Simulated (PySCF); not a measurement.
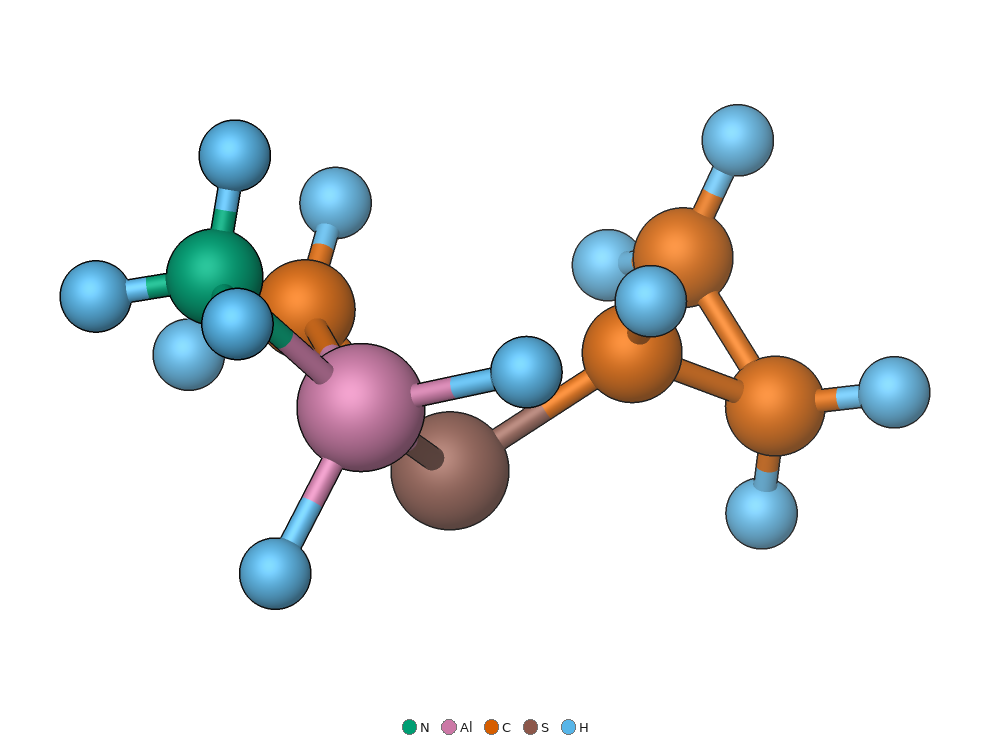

The computed structure is the end point of a GFN2-xTB optimisation. No frequency run is at hand to confirm it as a minimum. Method: B3LYP/def2-SVPD, gas phase (PySCF 2.14.0). Excitations: vertical, linear response.

Estimate the HOMO energy (Kohn–Sham orbital).

−5.60 eV.

Give the dipole moment at this level.

4.94 D.

What is the lowest vertical singlet excitation?

4.33 eV.

What is the LUMO energy (Kohn–Sham orbital)?

−0.64 eV.

The geometry is semi-empirical. Around Al such bond lengths and angles can be off by a tenth of an ångström or more and by several degrees, and values that hang on the shape move with them.

Time and hardware: the TDDFT B3LYP/def2-SVPD run behind this (19 atoms in its input) needed 1.7 min of wall time on one thread of Intel Xeon at 2.5 GHz, with a peak memory of 1 GiB. The host was shared with other jobs, which can slow a run.
